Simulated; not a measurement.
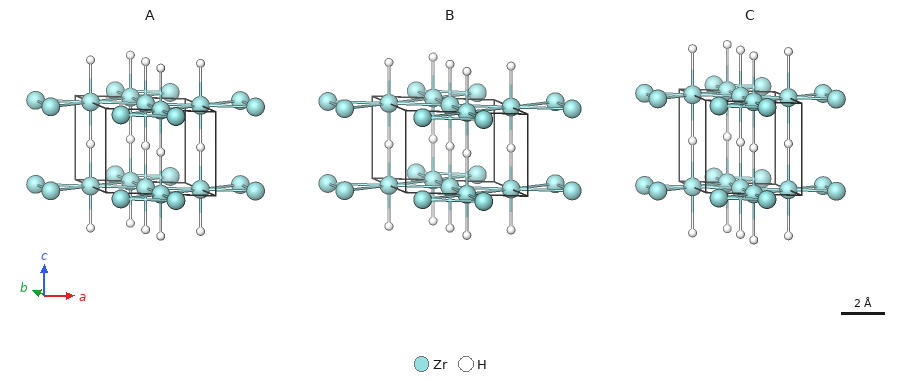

3 geometries from one relaxation of a crystal of ZrH (a generated structure, set up in P6/mmm) (coarse preliminary run), in shuffled order. A ball-and-stick model of the cell of the calculation, seen slightly off an axis.

Computed with DFT PBE, scalar-relativistic, plane waves, PAW. Settings: plane-wave cutoff 420 eV; k-point mesh 6 × 6 × 4; occupations gaussian; smearing width 0.1 eV; no spin polarisation; cell and atoms relaxed; force threshold 0.04 eV/Å; at most 70 steps.

Order the frames from highest to lowest energy.

C, A, B. They are steps 0, 3, 10, at +7.173 eV per cell of the calculation, +1.042 eV per cell of the calculation relative to the last. Over 8 accepted moves (10 points after the start) the energy falls by 7.173 eV per cell of the calculation. All forces vanish by symmetry, so only the cell relaxes. Pressure: 32.16 GPa at the start and 0.28 GPa at the end. At 2 points the geometry stayed and the basis and grid were re-selected for the new cell (energy shift of 0.139 eV per cell of the calculation at most each time). No atom moves by more than 0.005 Å relative to the cell. Cell: a = b 4.644 → 5.916 Å (+27.4 %), c 4.349 → 3.870 Å (−11.0 %). Volume +44.4 %. Near-neighbour distances that change, for instance: Zr–Zr 2.322 → 2.958 Å, H–Zr 2.175 → 1.935 Å. The space group stays P6/mmm (No. 191).

The PBE cell relaxation behind this (6 atoms in its input) took 41 s (wall time) on one thread of Arm Neoverse V1, with a peak memory of 0.38 GiB. The command was `dft run input.yaml --threads 1 --pin off --max-ram 2560MiB --backend cpu --events-out ev --progress --plain --runs-dir out`. The host was shared, so the time is rough. The program was a development build.
